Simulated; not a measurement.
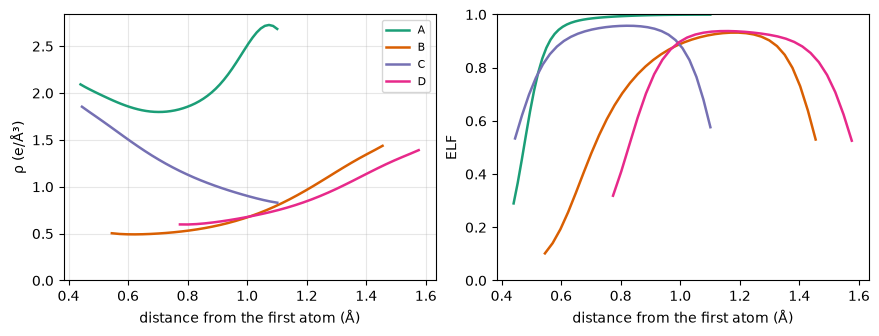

Figure 1: CH₉BSSi. Total electron density and electron localisation function along straight lines between neighbouring atoms. The curves leave out the atomic cores.

Geometry: B3LYP-D3(BJ)/def2-SVP.

These are results of an electronic-structure code, isolated molecule in a Gaussian basis; Kohn-Sham density functional theory, functional PBE0, not measurements.

Input

```
crystal:
  periodic: [false, false, false]
  atoms:
    - {symbol: C, position_ang: [-2.064452, -1.380939, 1.663594]}
    - {symbol: B, position_ang: [1.476907, 1.374531, -0.446403]}
    - {symbol: S, position_ang: [0.912879, -0.012458, 0.994783]}
    - {symbol: Si, position_ang: [-1.230935, -0.190571, 0.479529]}
    - {symbol: H, position_ang: [0.858313, 1.052441, -1.442180]}
    - {symbol: H, position_ang: [2.679466, 1.215885, -0.483732]}
    - {symbol: H, position_ang: [1.098084, 2.389296, 0.105297]}
    - {symbol: H, position_ang: [1.273570, -1.197846, 0.443762]}
    - {symbol: H, position_ang: [-1.720885, 1.200853, 0.629884]}
    - {symbol: H, position_ang: [-1.306669, -0.652053, -0.929398]}
    - {symbol: H, position_ang: [-3.141460, -1.445506, 1.435906]}
    - {symbol: H, position_ang: [-1.951675, -1.042128, 2.704973]}
    - {symbol: H, position_ang: [-1.638410, -2.392926, 1.578277]}
basis:
  gaussian: {orbitals: def2-TZVPD}
hamiltonian: {xc: pbe0}
output: {forces: true, orbitals: {seedname: orbitals}}
```

Launched as:

```sh
dft run input.yaml --threads 2 --pin off --max-ram 4350MiB --events-out events.jsonl --progress --plain --runs-dir runs
```

Which curve belongs to which contact (B–S, C–H, C–Si and Si–S)? The first atom named is at distance zero.

Curve A: C–H (1.10 Å): ρ at the midpoint is about 1.9 e/Å³; the ELF climbs to about 1 towards the hydrogen, as it does in any bond to H; an ordinary covalent bond to hydrogen. Curve B: B–S (2.08 Å): ρ at the midpoint is about 0.72 e/Å³, with its minimum of 0.49 e/Å³ about 0.6 Å from B; the ELF peaks at about 0.95 between the atoms; localised, covalent bonding. Curve C: C–Si (1.87 Å): the density is about 0.96 e/Å³ at the midpoint; the ELF peaks at about 0.95 between the atoms: a shared electron pair. Curve D: Si–S (2.21 Å): ρ at the midpoint is about 0.75 e/Å³, with its minimum of 0.6 e/Å³ about 0.8 Å from Si; the ELF peaks at about 0.95 between the atoms, as expected for localised, covalent bonding.

Run time: the run behind this (13 atoms in its input) took 17 s on 2 threads of Intel Xeon at 2.5 GHz (Skylake/Cascade Lake). The host was shared, and the program was a development build.
